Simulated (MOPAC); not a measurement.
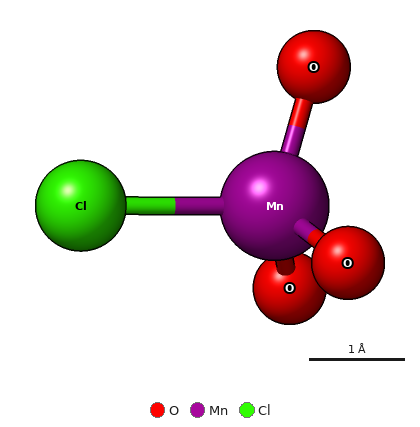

**Figure 1.** The input geometry (ball-and-stick view, seen at a tilt). Sticks mark near contacts.

Run report: MnClO₃, geometry relaxation (part 1 of 2)

- system: MnClO₃, SMILES [O]=[Mn](=[O])(=[O])[Cl]
- method: PM6-D3, closed shell, dispersion D3 (MOPAC 23.2.5)

The geometry comes from this level: PBE0-D4/def2-TZVP.

The input (run.mop)
```
DISP LBFGS CYCLES=400 GNORM=0.02 PM6-D3 AUX(PRECISION=6) T=10M THREADS=1
ClMnO3 optimise
[O]=[Mn](=[O])(=[O])[Cl]
O -0.552170 1 -0.393040 1 1.439090 1
Mn -0.001390 1 -0.140740 1 0.020900 1
O 1.449920 1 -0.643810 1 -0.116550 1
O -0.915550 1 -0.759800 1 -1.055840 1
Cl 0.019200 1 1.937370 1 -0.287600 1
```

Command:
```bash
mopac run.mop
```

The program's output
```
MOPAC v23.2.5
PM6-D3 CALCULATION RESULTS

 *  PM6-D3     - CORRECT DISPERSION USING D3 METHOD
 *  LBFGS      - USE THE LBFGS GEOMETRY OPTIMIZER
 *  THREADS=1  - MULTI-THREADING NOT USED
 *  CYCLES=    - DO A MAXIMUM OF 400 STEPS
 *  GNORM      - EXIT WHEN GRADIENT NORM DROPS BELOW 0.020
 *  AUX        - OUTPUT AUXILIARY INFORMATION
 *  DISP       - PRINT DISPERSION AND HYDROGEN BOND ENERGIES
DISP LBFGS CYCLES=400 GNORM=0.02 PM6-D3 AUX(PRECISION=6) T=10M THREADS=1
 ClMnO3 optimise
 [O]=[Mn](=[O])(=[O])[Cl]
   ATOM   CHEMICAL          X               Y               Z
  NUMBER   SYMBOL      (ANGSTROMS)     (ANGSTROMS)     (ANGSTROMS)

     1       O         -0.55217000  *  -0.39304000  *   1.43909000  *
     2      Mn         -0.00139000  *  -0.14074000  *   0.02090000  *
     3       O          1.44992000  *  -0.64381000  *  -0.11655000  *
     4       O         -0.91555000  *  -0.75980000  *  -1.05584000  *
     5      Cl          0.01920000  *   1.93737000  *  -0.28760000  *

          CARTESIAN COORDINATES

    NO.       ATOM           X           Y           Z

     1         O         -0.5522     -0.3930      1.4391
     2        Mn         -0.0014     -0.1407      0.0209
     3         O          1.4499     -0.6438     -0.1166
     4         O         -0.9155     -0.7598     -1.0558
     5        Cl          0.0192      1.9374     -0.2876

           Empirical Formula: O3 Mn Cl  =     5 atoms

      MOLECULAR POINT GROUP   :   C3v

      RHF CALCULATION, NO. OF DOUBLY OCCUPIED LEVELS = 16

          Geometry optimization using L-BFGS
 CYCLE:     1 TIME:   0.008 TIME LEFT: 10.00M  GRAD.:   182.457 HEAT: -110.4884
 CYCLE:     2 TIME:   0.008 TIME LEFT: 10.00M  GRAD.:   178.972 HEAT: -110.8181
 CYCLE:     3 TIME:   0.000 TIME LEFT: 10.00M  GRAD.:    30.060 HEAT: -120.2724
 CYCLE:     4 TIME:   0.008 TIME LEFT: 10.00M  GRAD.:   179.031 HEAT: -110.8185
 CYCLE:     5 TIME:   0.000 TIME LEFT: 10.00M  GRAD.:    30.054 HEAT: -120.2728
 CYCLE:     6 TIME:   0.008 TIME LEFT: 10.00M  GRAD.:    25.720 HEAT: -120.7572
 CYCLE:     7 TIME:   0.000 TIME LEFT: 10.00M  GRAD.:    16.512 HEAT: -121.6064
 CYCLE:     8 TIME:   0.008 TIME LEFT: 10.00M  GRAD.:     8.635 HEAT: -121.8466
 CYCLE:     9 TIME:   0.000 TIME LEFT: 10.00M  GRAD.:    33.110 HEAT: -121.7007
 CYCLE:    10 TIME:   0.008 TIME LEFT: 10.00M  GRAD.:     0.917 HEAT: -121.8971
 CYCLE:    11 TIME:   0.000 TIME LEFT: 10.00M  GRAD.:     0.359 HEAT: -121.8973
 CYCLE:    12 TIME:   0.000 TIME LEFT: 10.00M  GRAD.:     0.227 HEAT: -121.8973
 CYCLE:    13 TIME:   0.008 TIME LEFT: 10.00M  GRAD.:     0.158 HEAT: -121.8973
 CYCLE:    14 TIME:   0.000 TIME LEFT: 10.00M  GRAD.:     0.051 HEAT: -121.8973
 CYCLE:    15 TIME:   0.008 TIME LEFT: 10.00M  GRAD.:     0.022 HEAT: -121.8973
 CYCLE:    16 TIME:   0.000 TIME LEFT: 10.00M  GRAD.:     0.023 HEAT: -121.8973
 CYCLE:    17 TIME:   0.008 TIME LEFT: 10.00M  GRAD.:     0.048 HEAT: -121.8973
 CYCLE:    18 TIME:   0.000 TIME LEFT: 10.00M  GRAD.:     0.065 HEAT: -121.8973
 CYCLE:    19 TIME:   0.008 TIME LEFT: 10.00M  GRAD.:     0.080 HEAT: -121.8973
 CYCLE:    20 TIME:   0.000 TIME LEFT: 10.00M  GRAD.:     0.520 HEAT: -121.8968
 CYCLE:    21 TIME:   0.000 TIME LEFT: 10.00M  GRAD.:     0.236 HEAT: -121.8972
 CYCLE:    22 TIME:   0.008 TIME LEFT: 10.00M  GRAD.:     0.151 HEAT: -121.8973
 CYCLE:    23 TIME:   0.000 TIME LEFT: 10.00M  GRAD.:     0.131 HEAT: -121.8973
 CYCLE:    24 TIME:   0.008 TIME LEFT: 10.00M  GRAD.:     0.181 HEAT: -121.8973
 CYCLE:    25 TIME:   0.000 TIME LEFT: 10.00M  GRAD.:     0.183 HEAT: -121.8973
 CYCLE:    26 TIME:   0.008 TIME LEFT: 10.00M  GRAD.:     0.183 HEAT: -121.8972
 CYCLE:    27 TIME:   0.000 TIME LEFT: 10.00M  GRAD.:     0.284 HEAT: -121.8972
 CYCLE:    28 TIME:   0.008 TIME LEFT: 10.00M  GRAD.:     0.320 HEAT: -121.8971
 CYCLE:    29 TIME:   0.000 TIME LEFT: 10.00M  GRAD.:     0.434 HEAT: -121.8969
 CYCLE:    30 TIME:   0.008 TIME LEFT: 10.00M  GRAD.:     0.577 HEAT: -121.8968
 CYCLE:    31 TIME:   0.000 TIME LEFT: 10.00M  GRAD.:     0.738 HEAT: -121.8965
 CYCLE:    32 TIME:   0.008 TIME LEFT: 10.00M  GRAD.:     0.925 HEAT: -121.8963
 CYCLE:    33 TIME:   0.000 TIME LEFT: 10.00M  GRAD.:     1.070 HEAT: -121.8960
 CYCLE:    34 TIME:   0.008 TIME LEFT: 10.00M  GRAD.:     1.344 HEAT: -121.8957
 CYCLE:    35 TIME:   0.000 TIME LEFT: 10.00M  GRAD.:     1.323 HEAT: -121.8958
 CYCLE:    36 TIME:   0.008 TIME LEFT: 10.00M  GRAD.:     1.483 HEAT: -121.8954
 CYCLE:    37 TIME:   0.000 TIME LEFT: 10.00M  GRAD.:     1.159 HEAT: -121.8965
 CYCLE:    38 TIME:   0.008 TIME LEFT: 10.00M  GRAD.:     2.321 HEAT: -121.8953
 CYCLE:    39 TIME:   0.000 TIME LEFT: 10.00M  GRAD.:     2.365 HEAT: -121.8944
 CYCLE:    40 TIME:   0.008 TIME LEFT: 10.00M  GRAD.:     2.556 HEAT: -121.8949
 CYCLE:    41 TIME:   0.000 TIME LEFT: 10.00M  GRAD.:     2.852 HEAT: -121.8938
 CYCLE:    42 TIME:   0.008 TIME LEFT: 10.00M  GRAD.:     2.147 HEAT: -121.8959
 CYCLE:    43 TIME:   0.000 TIME LEFT: 10.00M  GRAD.:     5.609 HEAT: -121.8865
 CYCLE:    44 TIME:   0.008 TIME LEFT: 10.00M  GRAD.:     2.554 HEAT: -121.8948
 CYCLE:    45 TIME:   0.000 TIME LEFT: 10.00M  GRAD.:    43.851 HEAT: -121.5332

           HEAT OF FORMATION IS ESSENTIALLY STATIONARY

          CURRENT BEST VALUE OF HEAT OF FORMATION =   -121.897322

 DISP LBFGS CYCLES=400 GNORM=0.02 PM6-D3 AUX(PRECISION=6) T=10M THREADS=1
 ClMnO3 optimise
 [O]=[Mn](=[O])(=[O])[Cl]
  O    -0.57072102 +1  -0.35845573 +1   1.48202879 +1
 Mn    -0.00087121 +1  -0.08572562 +1   0.01273301 +1
  O     1.50064707 +1  -0.61819360 +1  -0.12785293 +1
  O    -0.94691347 +1  -0.73799390 +1  -1.09959353 +1
 Cl     0.01786863 +1   1.80034884 +1  -0.26731535 +1

 -------------------------------------------------------------------------------
 DISP LBFGS CYCLES=400 GNORM=0.02 PM6-D3 AUX(PRECISION=6) T=10M THREADS=1
 ClMnO3 optimise
 [O]=[Mn](=[O])(=[O])[Cl]

     HERBERTS TEST WAS SATISFIED IN BFGS
     SCF FIELD WAS ACHIEVED

                              PM6-D3 CALCULATION

          FINAL HEAT OF FORMATION =       -121.89732 KCAL/MOL =    -510.01839 KJ/MOL

          TOTAL ENERGY            =     -30607.72056 KCAL/MOL = ELECTRONIC ENERGY + CORE-CORE REPULSION
          ENERGY OF ATOMS         =      30486.82006 KCAL/MOL
                              SUM =       -120.90050 KCAL/MOL
          DISPERSION ENERGY       =         -0.99682 KCAL/MOL
                              SUM =       -121.89732 KCAL/MOL = FINAL HEAT OF FORMATION

          TOTAL ENERGY            =      -1327.27638 EV
          ELECTRONIC ENERGY       =      -3497.26047 EV
          CORE-CORE REPULSION     =       2169.98409 EV
          COSMO AREA              =        108.71 SQUARE ANGSTROMS
          COSMO VOLUME            =         96.39 CUBIC ANGSTROMS

          GRADIENT NORM           =          0.02235          =       0.00999 PER ATOM
          IONIZATION POTENTIAL    =         10.591218 EV
          HOMO LUMO ENERGIES (EV) =        -10.591 -0.685
          NO. OF FILLED LEVELS    =         16
          MOLECULAR WEIGHT        =        138.3892         POINT GROUP:  C3v

          MOLECULAR DIMENSIONS (Angstroms)

            Atom       Atom       Distance
           Cl     5    O     3     2.84032
            O     1    O     4     2.63635
            O     1    O     3     1.92744

          SCF CALCULATIONS        =         47

          WALL-CLOCK TIME         =      0.195 SECONDS
          COMPUTATION TIME        =      0.189 SECONDS

   ATOM   CHEMICAL          X               Y               Z
  NUMBER   SYMBOL      (ANGSTROMS)     (ANGSTROMS)     (ANGSTROMS)

     1       O         -0.57072102  *  -0.35845573  *   1.48202879  *
     2      Mn         -0.00087121  *  -0.08572562  *   0.01273301  *
     3       O          1.50064707  *  -0.61819360  *  -0.12785293  *
     4       O         -0.94691347  *  -0.73799390  *  -1.09959353  *
     5      Cl          0.01786863  *   1.80034884  *  -0.26731535  *

                             CARTESIAN COORDINATES

   1    O       -0.570721019    -0.358455725     1.482028795
   2   Mn       -0.000871209    -0.085725622     0.012733011
   3    O        1.500647066    -0.618193596    -0.127852930
   4    O       -0.946913472    -0.737993898    -1.099593528
   5   Cl        0.017868634     1.800348842    -0.267315348

           Empirical Formula: O3 Mn Cl  =     5 atoms

      MOLECULAR POINT GROUP   :   C3v

                  EIGENVALUES
 -27.93948 -27.36423 -27.23015 -27.22955 -16.86223 -14.01231 -14.00965 -14.00955
 -13.56840 -13.56819 -13.04496 -12.87305 -12.87284 -11.11773 -11.11761 -10.59122
  -0.68544  -0.68522  -0.58638   0.93502   0.93527   1.36838   6.93064   8.53849
   8.53869  86.64170  86.90690  86.90695  87.57554  87.57555

              NET ATOMIC CHARGES AND DIPOLE CONTRIBUTIONS

  ATOM NO.   TYPE          CHARGE      No. of ELECS.   s-Pop       p-Pop       d-Pop
    1          O          -0.614966        6.6150     1.85152     4.76345
    2         Mn           2.011076        4.9889     0.86624     1.01627     3.10642
    3          O          -0.614919        6.6149     1.85151     4.76341
    4          O          -0.614912        6.6149     1.85150     4.76341
    5         Cl          -0.166278        7.1663     1.99074     5.17129     0.00424
 DIPOLE           X         Y         Z       TOTAL
 POINT-CHG.     0.028     2.798    -0.416     2.829
 HYBRID         0.001     0.085    -0.013     0.085
 SUM            0.028     2.883    -0.428     2.915

          ATOMIC ORBITAL ELECTRON POPULATIONS

     Atom    s        px        py        pz      x^2-y^2     xz        z^2       yz        xy
    1  O   1.85152   1.68594   1.62187   1.45563
    2 Mn   0.86624   0.33707   0.34200   0.33720   0.63281   0.65090   0.65533   0.57873   0.58865
    3  O   1.85151   1.42587   1.61567   1.72186
    4  O   1.85150   1.60991   1.60674   1.54676
    5 Cl   1.99074   1.89676   1.38891   1.88562   0.00090   0.00016   0.00050   0.00131   0.00137

 *                    *
 * JOB ENDED NORMALLY *
 *                    *

 TOTAL JOB TIME:             0.20 SECONDS

 == MOPAC DONE ==
```

Trajectory as extended XYZ (Å, eV, eV/Å), 38 of the 45 frames kept, from step=0 to step=44
```
5
Properties=species:S:1:pos:R:3:forces:R:3 step=0 energy=-4.79123
O    -0.5522   -0.3930    1.4391   -1.1699  -0.5431   3.0170
Mn   -0.0014   -0.1407    0.0209    0.0479   5.0314  -0.7506
O     1.4499   -0.6438   -0.1166    3.0838  -1.0772  -0.2913
O    -0.9155   -0.7598   -1.0558   -1.9411  -1.3214  -2.2854
Cl    0.0192    1.9374   -0.2876   -0.0207  -2.0897   0.3102
5
Properties=species:S:1:pos:R:3:forces:R:3 step=1 energy=-4.80553
O    -0.5524   -0.3932    1.4398   -1.1433  -0.5283   2.9482
Mn   -0.0014   -0.1396    0.0207    0.0472   4.9468  -0.7379
O     1.4506   -0.6441   -0.1166    3.0138  -1.0502  -0.2850
O    -0.9160   -0.7601   -1.0564   -1.8971  -1.2889  -2.2339
Cl    0.0192    1.9369   -0.2875   -0.0206  -2.0794   0.3086
5
Properties=species:S:1:pos:R:3:forces:R:3 step=2 energy=-5.21551
O    -0.5647   -0.3974    1.4711    0.0382   0.2992  -0.1307
Mn   -0.0007   -0.0694    0.0103    0.0007   0.2044  -0.0330
O     1.4829   -0.6539   -0.1199   -0.0897   0.3142  -0.0334
O    -0.9363   -0.7725   -1.0805    0.0620   0.3234   0.0278
Cl    0.0188    1.8930   -0.2810   -0.0113  -1.1412   0.1693
5
Properties=species:S:1:pos:R:3:forces:R:3 step=4 energy=-5.21552
O    -0.5647   -0.3974    1.4712    0.0385   0.2996  -0.1316
Mn   -0.0007   -0.0693    0.0103    0.0007   0.2023  -0.0327
O     1.4829   -0.6539   -0.1199   -0.0905   0.3148  -0.0334
O    -0.9363   -0.7725   -1.0805    0.0626   0.3240   0.0284
Cl    0.0188    1.8930   -0.2810   -0.0113  -1.1406   0.1693
5
Properties=species:S:1:pos:R:3:forces:R:3 step=5 energy=-5.23653
O    -0.5650   -0.3937    1.4716    0.0685   0.3312  -0.2116
Mn   -0.0006   -0.0621    0.0092   -0.0015  -0.2276   0.0357
O     1.4840   -0.6504   -0.1206   -0.1682   0.3596  -0.0289
O    -0.9369   -0.7691   -1.0818    0.1095   0.3733   0.0808
Cl    0.0186    1.8754   -0.2784   -0.0083  -0.8366   0.1240
5
Properties=species:S:1:pos:R:3:forces:R:3 step=6 energy=-5.27335
O    -0.5660   -0.3755    1.4720   -0.0039   0.1929  -0.0102
Mn   -0.0005   -0.0599    0.0090   -0.0157  -0.6249   0.0712
O     1.4874   -0.6328   -0.1237    0.0146   0.1912  -0.0295
O    -0.9389   -0.7518   -1.0872    0.0043   0.1985  -0.0255
Cl    0.0180    1.8200   -0.2702    0.0007   0.0424  -0.0060
5
Properties=species:S:1:pos:R:3:forces:R:3 step=7 energy=-5.28377
O    -0.5691   -0.3648    1.4787    0.0184   0.0878  -0.0702
Mn   -0.0013   -0.0752    0.0100    0.0623  -0.2569   0.1855
O     1.4958   -0.6235   -0.1262   -0.0183   0.0818  -0.0169
O    -0.9433   -0.7426   -1.0943   -0.0619   0.0320  -0.0870
Cl    0.0179    1.8060   -0.2681   -0.0006   0.0553  -0.0113
5
Properties=species:S:1:pos:R:3:forces:R:3 step=8 energy=-5.27744
O    -0.5705   -0.3545    1.4802   -0.1427  -0.1189   0.4747
Mn    0.0027   -0.0891    0.0215   -0.4478  -0.0358  -1.0393
O     1.5018   -0.6149   -0.1289    0.1765  -0.0916   0.0390
O    -0.9517   -0.7377   -1.1060    0.4047   0.2424   0.5054
Cl    0.0177    1.7963   -0.2669    0.0094   0.0040   0.0202
5
Properties=species:S:1:pos:R:3:forces:R:3 step=10 energy=-5.28597
O    -0.5708   -0.3582    1.4822    0.0011  -0.0025  -0.0002
Mn   -0.0008   -0.0861    0.0128   -0.0038   0.0039  -0.0092
O     1.5009   -0.6180   -0.1279   -0.0033  -0.0020   0.0010
O    -0.9471   -0.7378   -1.0999    0.0058   0.0016   0.0082
Cl    0.0179    1.8001   -0.2673    0.0003  -0.0010   0.0002
5
Properties=species:S:1:pos:R:3:forces:R:3 step=11 energy=-5.28597
O    -0.5708   -0.3584    1.4821   -0.0001  -0.0012   0.0024
Mn   -0.0009   -0.0859    0.0128   -0.0021   0.0010  -0.0073
O     1.5008   -0.6181   -0.1279   -0.0009  -0.0011   0.0004
O    -0.9470   -0.7379   -1.0997    0.0028   0.0013   0.0045
Cl    0.0179    1.8002   -0.2673    0.0003   0.0001   0.0000
5
Properties=species:S:1:pos:R:3:forces:R:3 step=12 energy=-5.28597
O    -0.5707   -0.3585    1.4821    0.0016   0.0007  -0.0023
Mn   -0.0008   -0.0857    0.0127   -0.0038   0.0013   0.0034
O     1.5006   -0.6182   -0.1279    0.0027  -0.0013  -0.0005
O    -0.9469   -0.7380   -1.0996   -0.0008  -0.0003  -0.0005
Cl    0.0179    1.8004   -0.2673    0.0003  -0.0003  -0.0001
5
Properties=species:S:1:pos:R:3:forces:R:3 step=13 energy=-5.28597
O    -0.5707   -0.3585    1.4820    0.0003   0.0002   0.0006
Mn   -0.0009   -0.0857    0.0127    0.0014   0.0003  -0.0002
O     1.5007   -0.6182   -0.1279   -0.0009  -0.0001  -0.0001
O    -0.9469   -0.7380   -1.0996   -0.0011  -0.0003  -0.0003
Cl    0.0179    1.8004   -0.2673    0.0002  -0.0001  -0.0001
5
Properties=species:S:1:pos:R:3:forces:R:3 step=14 energy=-5.28597
O    -0.5707   -0.3585    1.4820    0.0005   0.0003   0.0002
Mn   -0.0009   -0.0857    0.0127    0.0000   0.0001  -0.0001
O     1.5006   -0.6182   -0.1279   -0.0001  -0.0003  -0.0001
O    -0.9469   -0.7380   -1.0996   -0.0006   0.0000   0.0001
Cl    0.0179    1.8003   -0.2673    0.0003   0.0000  -0.0001
5
Properties=species:S:1:pos:R:3:forces:R:3 step=15 energy=-5.28597
O    -0.5707   -0.3585    1.4820    0.0005   0.0003   0.0001
Mn   -0.0009   -0.0857    0.0127   -0.0003  -0.0001   0.0000
O     1.5006   -0.6182   -0.1279    0.0000  -0.0003  -0.0002
O    -0.9469   -0.7380   -1.0996   -0.0004   0.0001   0.0003
Cl    0.0179    1.8004   -0.2673    0.0003   0.0000  -0.0001
```

Hardware: one thread of Arm Neoverse N1. The host was shared with other jobs.
